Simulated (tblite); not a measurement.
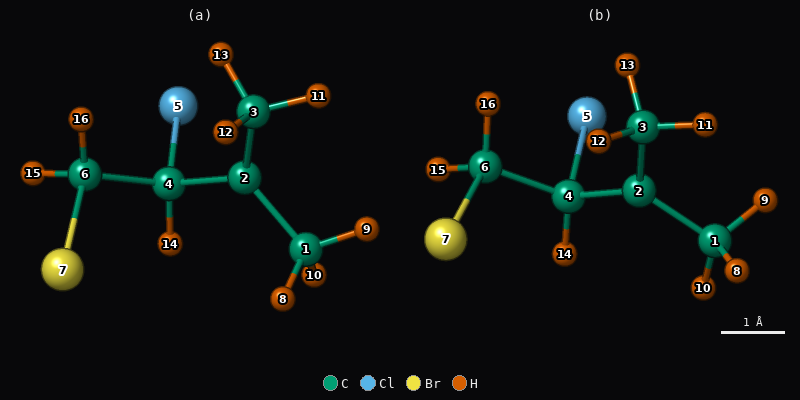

The structure of C$_{5}$H$_{9}$BrCl (multiplicity 2) before (left) and after (right) a relaxation, at one scale.

Style: ball-and-stick. Shown at a tilt.

Theory: GFN2-xTB geometry optimisation, gas phase (tblite). 

Describe what moved and what it gained.

Over 145 geometry steps the energy falls by 20.8 kJ/mol. The atom that moves furthest after the best rigid fit is H9 (1.00 Å). By element the largest moves are H 1.00 Å, Br 0.60 Å, C 0.35 Å, Cl 0.24 Å. Near-neighbour distances that change, for instance: C4–Cl5 1.781 → 2.023 Å, C2–C4 1.501 → 1.419 Å, C1–C2 1.511 → 1.483 Å, C4–C6 1.526 → 1.501 Å. Among the angles between lasting bonds that change: Cl5–C4–C6 109.4° → 100.1°, Cl5–C4–H14 105.1° → 98.6°, C2–C4–H14 109.1° → 114.6°. Among other motions, groups turn about C1–C2 by about 40°, C2–C3 by about 30°. Cost: 0.89 s on 1 thread of Arm Neoverse V2 (shared host).
